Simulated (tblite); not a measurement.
Geometry relaxation of C4H11NO2Si

System: C4H11NO2Si.
Method: GFN2-xTB geometry optimisation, gas phase (tblite 0.8.0).

It belongs to a series of runs on one base structure; here: H on C replaced by CH=NMe.

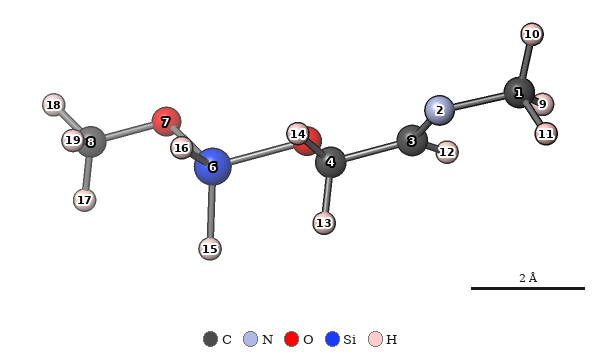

Fig. 1: The structure as given in the input (ball-and-stick view, seen at a tilt; atoms are numbered from 1 in the order of the input). Bond lengths as drawn: C–C 1.50 Å, C–H 1.09 to 1.12 Å, C–N 1.28 to 1.45 Å, C–O 1.40 to 1.41 Å, H–Si 1.48 Å and O–Si 1.71 to 1.74 Å.

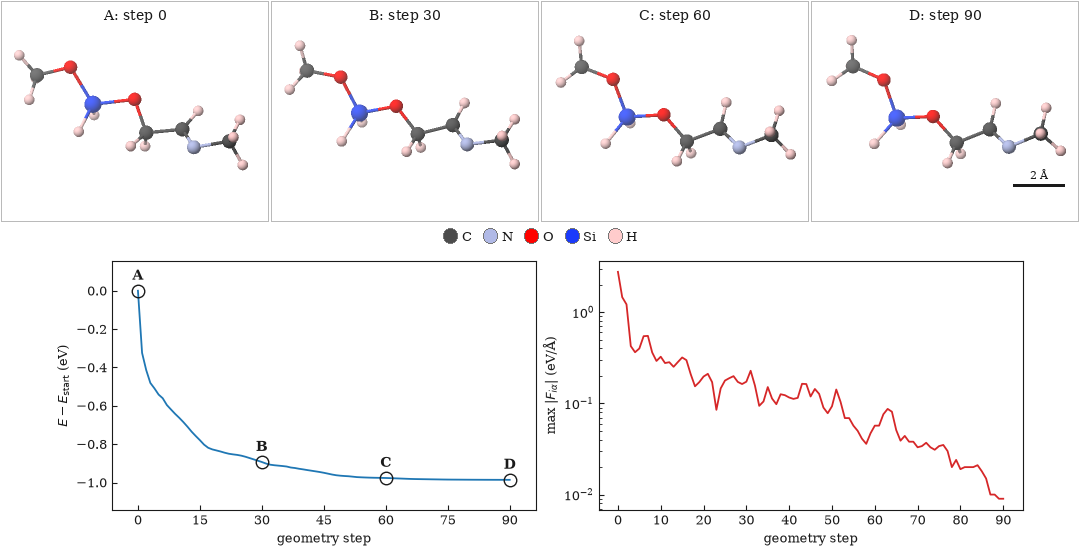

Fig. 2: Frames of the relaxation (ball-and-stick view, seen at a tilt) above the curves, on which the letters mark them (steps are counted from 0).

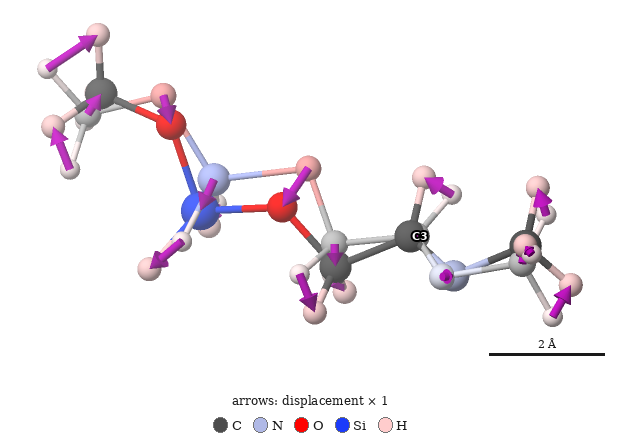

Fig. 3: Start (faint) and end (solid) with the displacements as pink arrows, at true length (ball-and-stick view, seen at a tilt). The two geometries are laid on each other by the best rigid fit. After 90 geometry steps the energy has fallen by 0.986 eV. The largest force component goes from 2.8 to 0.009 eV/Å. H18 moves most after the best rigid fit: 1.07 Å. By element the largest moves are H 1.07 Å, O 0.83 Å, Si 0.60 Å, C 0.43 Å, N 0.27 Å. Distances before and after: O5–Si6 1.736 → 1.611 Å, Si6–O7 1.710 → 1.611 Å, C1–H11 1.123 → 1.091 Å, N2–C3 1.279 → 1.253 Å. Among the angles that change: C4–O5–Si6 104.7° → 126.0°, Si6–O7–C8 105.9° → 126.0°, O5–Si6–O7 111.7° → 99.2°. (Atoms are counted from 1 in the order of the input.)

These pictures come from the run below.

### The input
```
{"job": {"kind": "relax", "xc": "GFN2-xTB", "basis": "xTB"}, "charge": 0, "multiplicity": 1}
C      4.253900    -0.033500     0.225800
N      2.950000    -0.631200    -0.003300
C      2.019600     0.188900    -0.317000
C      0.620700    -0.280100    -0.588300
O     -0.227300     0.660300     0.030200
Si    -1.833600     0.085700    -0.293800
O     -2.981500     0.786000     0.762800
C     -4.198700     0.161900     0.474700
H      4.196300     1.080600     0.164400
H      4.721300    -0.362700     1.171200
H      4.873100    -0.377700    -0.646100
H      2.205300     1.260300    -0.412100
H      0.401500    -0.253800    -1.656900
H      0.476000    -1.311000    -0.185300
H     -2.156600     0.457000    -1.688300
H     -1.758200    -1.386100    -0.155800
H     -4.574100     0.571500    -0.474400
H     -4.941300     0.330500     1.263300
H     -4.056200    -0.937300     0.336800
```

The first line tells a small driver script what to run in tblite; the rest is the geometry in Å.

Launched with:
```bash
OMP_NUM_THREADS=1 python <driver script> task.json out
```

### Output
```
step      E/eV     max force
  0    -734.47580    3.146
  1    -734.79987    1.737
  2    -734.88934    1.771
  3    -734.95637    0.608
  4    -734.98505    0.459
  5    -735.01710    0.446
  6    -735.03633    0.572
  7    -735.07165    0.566
  8    -735.09489    0.394
  9    -735.11773    0.383
 10    -735.13836    0.414
 11    -735.16073    0.361
 12    -735.18494    0.350
 13    -735.21074    0.312
 14    -735.23340    0.340
 15    -735.25500    0.389
 16    -735.27809    0.342
 17    -735.29451    0.241
 18    -735.30296    0.203
 19    -735.30842    0.214
 20    -735.31396    0.220
 21    -735.32031    0.223
 22    -735.32561    0.182
 23    -735.32888    0.115
 24    -735.33160    0.153
 25    -735.33556    0.186
 26    -735.34120    0.204
 27    -735.34798    0.222
 28    -735.35488    0.208
 29    -735.36165    0.213
 30    -735.36880    0.236
 31    -735.37672    0.230
 32    -735.38265    0.165
 33    -735.38556    0.134
 34    -735.38763    0.130
 35    -735.38971    0.156
 36    -735.39225    0.128
 37    -735.39743    0.114
 38    -735.40002    0.150
 39    -735.40395    0.160
 40    -735.40717    0.130
 41    -735.41076    0.136
 42    -735.41410    0.128
 43    -735.41746    0.170
 44    -735.42088    0.176
 45    -735.42487    0.139
 46    -735.42940    0.154
 47    -735.43403    0.145
 48    -735.43772    0.104
 49    -735.44007    0.093
 50    -735.44173    0.098
 51    -735.44299    0.167
 52    -735.44515    0.122
 53    -735.44743    0.088
 54    -735.44850    0.096
 55    -735.44940    0.084
 56    -735.45014    0.068
 57    -735.45071    0.054
 58    -735.45112    0.045
 59    -735.45151    0.049
 60    -735.45205    0.061
 61    -735.45276    0.066
 62    -735.45361    0.088
 63    -735.45446    0.091
 64    -735.45530    0.084
 65    -735.45616    0.066
 66    -735.45697    0.059
 67    -735.45756    0.058
 68    -735.45793    0.044
 69    -735.45827    0.045
 70    -735.45863    0.036
 71    -735.45901    0.037
 72    -735.45934    0.042
 73    -735.45968    0.038
 74    -735.46002    0.038
 75    -735.46030    0.034
 76    -735.46048    0.037
 77    -735.46060    0.035
 78    -735.46072    0.026
 79    -735.46086    0.030
 80    -735.46100    0.025
 81    -735.46112    0.023
 82    -735.46121    0.022
 83    -735.46129    0.022
 84    -735.46138    0.024
 85    -735.46146    0.022
 86    -735.46153    0.020
 87    -735.46158    0.013
 88    -735.46162    0.012
 89    -735.46164    0.011
 90    -735.46165    0.009
```

### Trajectory as extended XYZ (Å, eV, eV/Å), 6 of the 91 frames kept, from step=0 to step=90
```
19
Properties=species:S:1:pos:R:3:forces:R:3 step=0 energy=-734.47580
C     4.2539   -0.0335    0.2258    0.1010  -0.0890  -1.0280
N     2.9500   -0.6312   -0.0033   -0.5260   1.5980   0.1310
C     2.0196    0.1889   -0.3170    0.9540  -1.6260   0.1350
C     0.6207   -0.2801   -0.5883    0.7230   0.3890   0.5820
O    -0.2273    0.6603    0.0302   -2.7720  -1.4230  -0.4310
Si   -1.8336    0.0857   -0.2938    0.9530   1.7800   1.4290
O    -2.9815    0.7860    0.7628    1.6150  -1.3690  -1.3760
C    -4.1987    0.1619    0.4747   -0.4530  -0.4050  -0.2910
H     4.1963    1.0806    0.1644    0.2000  -0.5640   0.2600
H     4.7213   -0.3627    1.1712   -0.4410   0.0660  -0.5590
H     4.8731   -0.3777   -0.6461   -0.1990   0.1920   0.8730
H     2.2053    1.2603   -0.4121   -0.2130   0.1090   0.0320
H     0.4015   -0.2538   -1.6569    0.2590  -0.2800  -0.1570
H     0.4760   -1.3110   -0.1853    0.2170   0.6900  -0.3570
H    -2.1566    0.4570   -1.6883    0.0340  -0.0650   0.2710
H    -1.7582   -1.3861   -0.1558   -0.2670   0.3370   0.1140
H    -4.5741    0.5715   -0.4744   -0.1790  -0.1850   0.2530
H    -4.9413    0.3305    1.2633    0.3680   0.1130  -0.0640
H    -4.0562   -0.9373    0.3368   -0.3730   0.7310   0.1830
19
Properties=species:S:1:pos:R:3:forces:R:3 step=18 energy=-735.30296
C     4.3260    0.0061    0.1877   -0.0300   0.0270   0.0790
N     2.9803   -0.4190   -0.0301    0.0180   0.0770  -0.0560
C     2.0209    0.3604   -0.2485    0.0730  -0.0290   0.0070
C     0.6950   -0.2608   -0.5630    0.0410  -0.0770   0.0150
O    -0.4160    0.3616    0.0125    0.0830   0.0170   0.0080
Si   -1.8829   -0.1355   -0.4538   -0.0160   0.0310   0.0230
O    -2.9093    0.5426    0.5915   -0.0570   0.0030   0.0130
C    -4.2699    0.2340    0.5318   -0.0230  -0.0080   0.0400
H     4.4829    1.0945    0.2062   -0.1020  -0.0570  -0.0790
H     4.6410   -0.4169    1.1436    0.0240   0.0250  -0.0070
H     4.9511   -0.4492   -0.5870   -0.0990   0.0980   0.0570
H     2.0849    1.4553   -0.2916    0.0260  -0.0090   0.0720
H     0.5872   -0.2699   -1.6591    0.0030  -0.0010   0.0680
H     0.7532   -1.2965   -0.2202   -0.0600  -0.1300  -0.1000
H    -2.1123    0.3599   -1.8197   -0.0580  -0.1530   0.0030
H    -2.0225   -1.5988   -0.3526    0.0490   0.0820  -0.1410
H    -4.7280    0.6808   -0.3544    0.0300  -0.0190   0.0310
H    -4.7736    0.6068    1.4223    0.1240   0.1540   0.0470
H    -4.4179   -0.8462    0.4921   -0.0270  -0.0300  -0.0800
19
Properties=species:S:1:pos:R:3:forces:R:3 step=36 energy=-735.39225
C     4.3007    0.0917    0.2149   -0.0380   0.0290   0.0260
N     3.0042   -0.4593   -0.0385    0.0390   0.0920  -0.0260
C     1.9888    0.2690   -0.1605    0.0820  -0.0270  -0.0040
C     0.7028   -0.3553   -0.6041    0.0940  -0.0210  -0.0650
O    -0.4447    0.2043   -0.0485    0.1130   0.0020  -0.0050
Si   -1.9004   -0.2695   -0.5659    0.0260  -0.0080   0.0070
O    -2.8423    0.4230    0.5359   -0.0020   0.0520   0.0420
C    -4.2279    0.3390    0.6001    0.0040   0.0080   0.0290
H     4.3267    1.1927    0.1995   -0.0050  -0.1120   0.0430
H     4.6531   -0.2717    1.1841   -0.0670   0.0390  -0.0740
H     4.9788   -0.3045   -0.5470   -0.0810   0.0710   0.0700
H     1.9962    1.3635   -0.0483   -0.0450  -0.0590   0.0090
H     0.6744   -0.2328   -1.6971   -0.0390  -0.0420  -0.0450
H     0.7469   -1.4294   -0.3976    0.0060  -0.0070  -0.0080
H    -2.1704    0.2193   -1.9236   -0.0030   0.0060  -0.0010
H    -1.9974   -1.7334   -0.5711   -0.0770  -0.0090   0.0160
H    -4.6943    0.8237   -0.2609    0.0370  -0.0120  -0.0310
H    -4.5544    0.8431    1.5098   -0.0120  -0.0100   0.0170
H    -4.5506   -0.7041    0.6263   -0.0330   0.0090   0.0000
19
Properties=species:S:1:pos:R:3:forces:R:3 step=54 energy=-735.44850
C     4.2473    0.2269    0.2811   -0.0120  -0.0090  -0.0450
N     3.0726   -0.4425   -0.1897   -0.0030   0.0380   0.0300
C     1.9658    0.1456   -0.2237    0.0310   0.0260  -0.0160
C     0.7414   -0.5283   -0.7604    0.0220   0.0080  -0.0060
O    -0.4036   -0.0252   -0.1499   -0.0240  -0.0230  -0.0060
Si   -1.9165   -0.3661   -0.5935   -0.0070   0.0070   0.0100
O    -2.7334    0.3818    0.5786   -0.0020   0.0320  -0.0240
C    -4.1201    0.4583    0.6646   -0.0040  -0.0280  -0.0100
H     4.1292    1.3142    0.3908   -0.0380  -0.0690   0.0540
H     4.5233   -0.2103    1.2422   -0.0080   0.0240  -0.0050
H     5.0579    0.0170   -0.4184   -0.0420   0.0100  -0.0040
H     1.8088    1.1840    0.1031    0.0100  -0.0210  -0.0220
H     0.7043   -0.3440   -1.8449   -0.0350  -0.0020   0.0140
H     0.8156   -1.6120   -0.6184    0.0040   0.0130   0.0110
H    -2.2271    0.1795   -1.9225    0.0210  -0.0010   0.0220
H    -2.1880   -1.8075   -0.6075    0.0140  -0.0130  -0.0010
H    -4.5411    0.9474   -0.2168    0.0130   0.0310   0.0020
H    -4.3851    1.0287    1.5556    0.0560   0.0150  -0.0150
H    -4.5612   -0.5381    0.7376    0.0030  -0.0380   0.0100
19
Properties=species:S:1:pos:R:3:forces:R:3 step=72 energy=-735.45934
C     4.1970    0.2609    0.3208    0.0150   0.0000  -0.0200
N     3.0623   -0.4369   -0.1958    0.0160  -0.0100   0.0370
C     1.9466    0.1286   -0.2618    0.0060   0.0160  -0.0230
C     0.7448   -0.5767   -0.8023    0.0100  -0.0120   0.0010
O    -0.3980   -0.1278   -0.1511    0.0050   0.0120  -0.0120
Si   -1.9133   -0.4145   -0.6144    0.0050   0.0060  -0.0110
O    -2.6881    0.3845    0.5495   -0.0140  -0.0260  -0.0020
C    -4.0659    0.5022    0.6853   -0.0130   0.0180   0.0070
H     4.0026    1.3202    0.5369   -0.0020  -0.0200   0.0350
H     4.5135   -0.2483    1.2327    0.0180   0.0270  -0.0210
H     5.0051    0.1782   -0.4061    0.0090  -0.0040   0.0040
H     1.7638    1.1625    0.0624   -0.0110   0.0070  -0.0020
H     0.6717   -0.3772   -1.8813   -0.0040   0.0170   0.0030
H     0.8648   -1.6577   -0.6779   -0.0130  -0.0280   0.0010
H    -2.1819    0.1389   -1.9480   -0.0130  -0.0030   0.0060
H    -2.2257   -1.8472   -0.6260   -0.0220  -0.0010   0.0060
H    -4.5006    1.0014   -0.1839   -0.0150  -0.0080  -0.0100
H    -4.2696    1.0955    1.5768   -0.0020   0.0090   0.0170
H    -4.5390   -0.4774    0.7918    0.0270   0.0010  -0.0150
19
Properties=species:S:1:pos:R:3:forces:R:3 step=90 energy=-735.46165
C     4.1966    0.2604    0.3339    0.0040   0.0040   0.0010
N     3.0598   -0.4474   -0.1643    0.0030  -0.0020   0.0000
C     1.9500    0.1247   -0.2678    0.0030   0.0010  -0.0020
C     0.7481   -0.5834   -0.8078   -0.0010   0.0030   0.0030
O    -0.3965   -0.1292   -0.1615    0.0000   0.0050  -0.0030
Si   -1.9155   -0.4118   -0.6163    0.0000  -0.0050   0.0030
O    -2.6864    0.3979    0.5434   -0.0040   0.0000  -0.0020
C    -4.0648    0.5057    0.6861    0.0000  -0.0010   0.0010
H     3.9876    1.3084    0.5873    0.0010  -0.0030   0.0030
H     4.5593   -0.2634    1.2191   -0.0020  -0.0020  -0.0090
H     4.9814    0.2160   -0.4221   -0.0030   0.0000   0.0030
H     1.7710    1.1705    0.0197   -0.0060  -0.0030   0.0040
H     0.6774   -0.3804   -1.8865    0.0020  -0.0030  -0.0010
H     0.8626   -1.6655   -0.6826    0.0000   0.0050   0.0040
H    -2.1914    0.1325   -1.9519   -0.0020  -0.0020  -0.0010
H    -2.2440   -1.8415   -0.6117    0.0010   0.0020  -0.0010
H    -4.5092    0.9999   -0.1815   -0.0010   0.0000   0.0040
H    -4.2700    1.0953    1.5802    0.0040   0.0010  -0.0050
H    -4.5257   -0.4795    0.7919    0.0020   0.0000  -0.0010
```

### Results in brief

```json
{"quantity": "outcome", "value": "converged"}
{"quantity": "total energy", "value": "−735.4617 eV"}
{"quantity": "hardware", "value": "1 CPU thread, shared host"}
{"quantity": "wall time", "value": "0.59 s"}
{"quantity": "peak memory", "value": "0.18 GiB"}
```

Hardware used: one thread of Arm Neoverse V2. The machine was shared with other jobs.
